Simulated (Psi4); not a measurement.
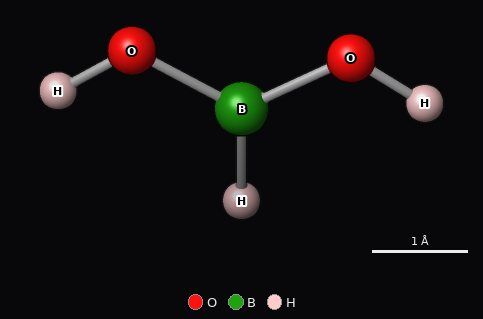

The structure (ball-and-stick view, seen at an oblique angle). Bond lengths as drawn: B–H 1.20 Å, B–O 1.36 Å and H–O 0.96 Å.

**Run report: BH3O2, property calculation**

The run: property calculation of BH3O2. Method and program: SCAN/cc-pVTZ, RKS (Psi4 1.11).

The geometry comes from this level: PBE0-D4/def2-TZVP.

**Input file (job.py)**
```python
import psi4

psi4.set_memory(1600000000)
psi4.set_num_threads(1)
psi4.core.set_output_file('run.log', False)

molecule = psi4.geometry("""
0 1
O     -1.176200    -0.524500    -0.251800
B      0.049500     0.028100    -0.072900
O      0.580600    -0.053800     1.172500
H     -1.494700    -0.433500    -1.150600
H      0.637800     0.565600    -0.976100
H      1.445200     0.354100     1.232800
units angstrom
symmetry c1
""")

psi4.set_options(dict(reference='rks', puream=True, scf_type='pk', dft_radial_points=99, dft_spherical_points=590))

e, wfn = psi4.energy("scan/cc-pVTZ", molecule=molecule, return_wfn=True)
psi4.oeprop(wfn, "DIPOLE", "QUADRUPOLE", "MULLIKEN_CHARGES", "LOWDIN_CHARGES", title="SCAN")
print(f'scan/cc-pVTZ energy: {e:.10f} Eh')
```

Run on 1 thread of Intel Xeon @ 2.50GHz (Skylake/Cascade Lake), 16 GiB of memory available, shared host.

Launch command:
```bash
python job.py
```

**Log**
```
=> Loading Basis Set <=

    Name: CC-PVTZ
    Role: ORBITAL
    Keyword: BASIS

         ---------------------------------------------------------
                                   SCF
                              RKS Reference
                        1 Threads,   1525 MiB Core
         ---------------------------------------------------------

  ==> Geometry <==

    Molecular point group: c1
    Full point group: C1

    Geometry (in Angstrom), charge = 0, multiplicity = 1:

       Center              X                  Y                   Z               Mass
    ------------   -----------------  -----------------  -----------------  -----------------
         O           -0.993926393156    -0.340883878075    -0.534770583790    15.994914619570
         B            0.231773606844     0.211716121925    -0.355870583790    11.009305360000
         O            0.762873606844     0.129816121925     0.889529416210    15.994914619570
         H           -1.312426393156    -0.249883878075    -1.433570583790     1.007825032230
         H            0.820073606844     0.749216121925    -1.259070583790     1.007825032230
         H            1.627473606844     0.537716121925     0.949829416210     1.007825032230

  Running in c1 symmetry.

  Rotational constants: A =      2.30304  B =      0.33575  C =      0.29303 [cm^-1]
  Rotational constants: A =  69043.34606  B =  10065.47797  C =   8784.78839 [MHz]
  Nuclear repulsion =   66.705244531398947

  Charge       = 0
  Multiplicity = 1
  Electrons    = 24
  Nalpha       = 12
  Nbeta        = 12

  ==> Algorithm <==

  SCF Algorithm Type is PK.
  DIIS enabled.
  MOM disabled.
  Fractional occupation disabled.
  Guess Type is SAD.
  Energy threshold   = 1.00e-06
  Density threshold  = 1.00e-06
  Integral threshold = 1.00e-12

  ==> Primary Basis <==

  Basis Set: CC-PVTZ
    Blend: CC-PVTZ
    Number of shells: 48
    Number of basis functions: 132
    Number of Cartesian functions: 150
    Spherical Harmonics?: true
    Max angular momentum: 3

  ==> DFT Potential <==

   => LibXC <=

    Version 7.1.2

   => Composite Functional: SCAN <=

    Deriv               =              1
    GGA                 =           TRUE
    Meta                =           TRUE

    Exchange Hybrid     =          FALSE
    MP2 Hybrid          =          FALSE

   => Exchange Functionals <=

    1.0000   XC_MGGA_X_SCAN

   => Correlation Functionals <=

    1.0000   XC_MGGA_C_SCAN

   => LibXC Density Thresholds  <==

    XC_MGGA_C_SCAN:  1.00E-15
    XC_MGGA_X_SCAN:  1.00E-15

   => Molecular Quadrature <=

    Radial Scheme          =       TREUTLER
    Pruning Scheme         =           NONE
    Nuclear Scheme         =       TREUTLER

    Blocking Scheme        =         OCTREE
    BS radius alpha        =              1
    Pruning alpha          =              1
    Radial Points          =             99
    Spherical Points       =            590
    Total Points           =         336488
    Total Blocks           =           2461
    Max Points             =            256
    Max Functions          =            132
    Weights Tolerance      =       1.00E-15

  ==> Integral Setup <==

  Using in-core PK algorithm.
   Calculation information:
      Number of atoms:                   6
      Number of AO shells:              48
      Number of primitives:            102
      Number of atomic orbitals:       150
      Number of basis functions:       132

      Integral cutoff                 1.00e-12
      Number of threads:                 1

  Performing in-core PK
  Using 77062062 doubles for integral storage.
  We computed 668273 shell quartets total.
  Whereas there are 692076 unique shell quartets.

  ==> DiskJK: Disk-Based J/K Matrices <==

    J tasked:                  Yes
    K tasked:                   No
    wK tasked:                  No
    Memory [MiB]:             1029
    Schwarz Cutoff:          1E-12

  Cached 4.2% of DFT collocation blocks in 0.113 [GiB].

  Minimum eigenvalue in the overlap matrix is 1.0519332572E-03.
  Reciprocal condition number of the overlap matrix is 1.7980072599E-04.
    Using symmetric orthogonalization.

  ==> Pre-Iterations <==

  SCF Guess: Superposition of Atomic Densities via on-the-fly atomic UHF (no occupation information).

   -------------------------
    Irrep   Nso     Nmo
   -------------------------
     A        132     132
   -------------------------
    Total     132     132
   -------------------------

  ==> Iterations <==

                        Total Energy        Delta E     RMS |[F,P]|

   @RKS iter SAD:  -176.57097765541039   -1.76571e+02   0.00000e+00
   @RKS iter   1:  -176.88173766839401   -3.10760e-01   7.29324e-03 DIIS/ADIIS
   @RKS iter   2:  -176.24387338752729    6.37864e-01   1.20696e-02 DIIS/ADIIS
   @RKS iter   3:  -177.19922324186692   -9.55350e-01   9.54940e-04 DIIS/ADIIS
   @RKS iter   4:  -177.20631522990584   -7.09199e-03   3.53021e-04 DIIS/ADIIS
   @RKS iter   5:  -177.20722682684564   -9.11597e-04   7.43265e-05 DIIS
   @RKS iter   6:  -177.20726681884841   -3.99920e-05   1.80702e-05 DIIS
   @RKS iter   7:  -177.20726862872331   -1.80987e-06   1.43313e-06 DIIS
   @RKS iter   8:  -177.20726864440030   -1.56770e-08   3.28312e-07 DIIS
  Energy and wave function converged.

  ==> Post-Iterations <==

   Electrons on quadrature grid:
      Ntotal   =   24.0000004111 ; deviation = 4.111e-07

    Orbital Energies [Eh]
    ---------------------

    Doubly Occupied:

       1A    -18.960696     2A    -18.960670     3A     -6.658559
       4A     -1.005802     5A     -0.980579     6A     -0.554554
       7A     -0.461126     8A     -0.433100     9A     -0.357931
      10A     -0.355983    11A     -0.292768    12A     -0.287881

    Virtual:

      13A      0.014784    14A      0.044338    15A      0.060331
      16A      0.120880    17A      0.196520    18A      0.203591
      19A      0.205048    20A      0.220629    21A      0.364220
      22A      0.378131    23A      0.387318    24A      0.387368
      25A      0.422416    26A      0.484397    27A      0.512295
      28A      0.538212    29A      0.621039    30A      0.643499
      31A      0.674098    32A      0.678490    33A      0.689465
      34A      0.793032    35A      0.805266    36A      0.813350
      37A      0.854254    38A      0.908428    39A      0.933430
      40A      1.092241    41A      1.136040    42A      1.141499
      43A      1.177188    44A      1.297207    45A      1.299773
      46A      1.343628    47A      1.367369    48A      1.385863
      49A      1.524037    50A      1.571300    51A      1.625309
      52A      1.631421    53A      1.640862    54A      1.735389
      55A      1.772534    56A      1.849003    57A      1.869055
      58A      1.934198    59A      1.973857    60A      2.036725
      61A      2.078831    62A      2.105693    63A      2.171695
      64A      2.313452    65A      2.330065    66A      2.425294
      67A      2.494089    68A      2.528350    69A      2.534993
      70A      2.542794    71A      2.611181    72A      2.782162
      73A      2.966700    74A      3.000813    75A      3.256235
      76A      3.377367    77A      3.380129    78A      3.393994
      79A      3.450616    80A      3.536944    81A      3.652226
      82A      3.745489    83A      3.802880    84A      3.874349
      85A      3.882538    86A      3.906734    87A      3.949311
      88A      3.975591    89A      3.995212    90A      4.074176
      91A      4.226074    92A      4.243807    93A      4.329006
      94A      4.341827    95A      4.396461    96A      4.464655
      97A      4.531780    98A      4.559798    99A      4.626235
     100A      4.793917   101A      4.855311   102A      5.019909
     103A      5.172820   104A      5.196489   105A      5.382420
     106A      5.451882   107A      5.618945   108A      5.713661
     109A      5.732376   110A      5.787143   111A      5.883820
     112A      5.886921   113A      6.129200   114A      6.508632
     115A      6.607341   116A      6.654230   117A      6.756156
     118A      6.766343   119A      6.811912   120A      6.845200
     121A      6.889825   122A      6.893290   123A      6.949531
     124A      6.974546   125A      7.027950   126A      7.253077
     127A      7.268430   128A      7.571009   129A      7.609618
     130A      9.115135   131A     11.647204   132A     12.107628

    Final Occupation by Irrep:
              A
    DOCC [    12 ]
    NA   [    12 ]
    NB   [    12 ]

  @RKS Final Energy:  -177.20726864440030

   => Energetics <=

    Nuclear Repulsion Energy =             66.7052445313989466
    One-Electron Energy =                -374.6667718886091052
    Two-Electron Energy =                 153.1366197265809319
    DFT Exchange-Correlation Energy =     -22.3823610137710673
    Empirical Dispersion Energy =           0.0000000000000000
    VV10 Nonlocal Energy =                  0.0000000000000000
    Total Energy =                       -177.2072686444003011

Computation Completed

Properties will be evaluated at   0.000000,   0.000000,   0.000000 [a0]

Properties computed using the SCF density matrix

 Multipole Moments:

 ------------------------------------------------------------------------------------
     Multipole            Electronic (a.u.)      Nuclear  (a.u.)        Total (a.u.)
 ------------------------------------------------------------------------------------

 L = 1.  Multiply by 2.5417464519 to convert [e a0] to [Debye]
 Dipole X            :         -0.4430426            0.8419988            0.3989561
 Dipole Y            :         -0.4047891            0.7692828            0.3644937
 Dipole Z            :          0.6799868           -1.2927503           -0.6127635
 Magnitude           :                                                    0.8170072

 ------------------------------------------------------------------------------------

	total time  =         59 seconds =       0.98 minutes

Properties will be evaluated at   0.000000,   0.000000,   0.000000 [a0]

Properties computed using the SCAN density matrix

 Multipole Moments:

 ------------------------------------------------------------------------------------
     Multipole            Electronic (a.u.)      Nuclear  (a.u.)        Total (a.u.)
 ------------------------------------------------------------------------------------

 L = 1.  Multiply by 2.5417464519 to convert [e a0] to [Debye]
 Dipole X            :         -0.4430426            0.8419988            0.3989561
 Dipole Y            :         -0.4047891            0.7692828            0.3644937
 Dipole Z            :          0.6799868           -1.2927503           -0.6127635
 Magnitude           :                                                    0.8170072

 L = 2.  Multiply by 1.3450342976 to convert [e a0^2] to [Debye ang]
 Quadrupole XX       :        -74.5398635           63.8191268          -10.7207367
 Quadrupole XY       :        -19.3507228           19.8751563            0.5244335
 Quadrupole XZ       :        -38.8179998           41.6504342            2.8324344
 Quadrupole YY       :        -21.2685658            7.8615432          -13.4070226
 Quadrupole YZ       :         -5.8501985            6.8960495            1.0458509
 Quadrupole ZZ       :        -61.3819555           49.2582538          -12.1237018
 Traceless XX        :        -22.1430685           23.5061522            1.3630837
 Traceless YY        :         31.1282291          -32.4514314           -1.3232023
 Traceless ZZ        :         -8.9851606            8.9452792           -0.0398814

 ------------------------------------------------------------------------------------
  Mulliken Charges: (a.u.)
   Center  Symbol    Alpha    Beta     Spin     Total
       1     O     4.13198  4.13198  0.00000 -0.26397
       2     B     2.42168  2.42168  0.00000  0.15663
       3     O     4.13203  4.13203  0.00000 -0.26405
       4     H     0.38802  0.38802  0.00000  0.22396
       5     H     0.53827  0.53827  0.00000 -0.07653
       6     H     0.38802  0.38802  0.00000  0.22396

   Total alpha = 12.00000, Total beta = 12.00000, Total charge =  0.00000

  Lowdin Charges: (a.u.)
   Center  Symbol    Alpha    Beta     Spin     Total
       1     O     3.71487  3.71487  0.00000  0.57027
       2     B     2.88659  2.88659  0.00000 -0.77317
       3     O     3.71490  3.71490  0.00000  0.57020
       4     H     0.57173  0.57173  0.00000 -0.14347
       5     H     0.54017  0.54017  0.00000 -0.08034
       6     H     0.57174  0.57174  0.00000 -0.14348

  Total alpha = 12.00000, Total beta = 12.00000, Total charge =  0.00000
```

**Standard output**
```
scan/cc-pVTZ energy: -177.2072686444 Eh
```

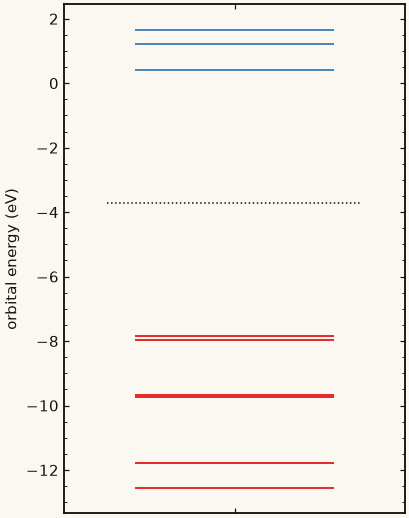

Orbital energies near the frontier; the dotted line parts filled from empty levels, and levels within 0.02 eV of each other stand side by side. Highest filled −7.83 eV, lowest empty 0.40 eV, 8.23 eV apart.

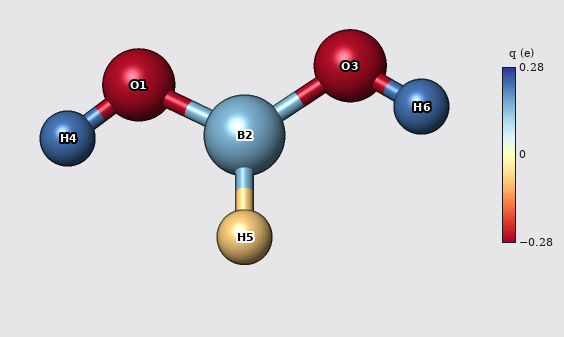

Mulliken charges, as the colour of each atom (ball-and-stick view, seen at a tilt; atoms are numbered from 1 in the order of the input). By element: O −0.26, B +0.16 and H −0.08 to +0.22 e.

**Results in brief**

```csv
quantity,value
outcome,converged
total energy,−177.207269 hartree
basis functions,132
HOMO,−7.83 eV
LUMO,0.40 eV
dipole moment,2.08 D
wall time,60 s
peak memory,0.95 GiB
```
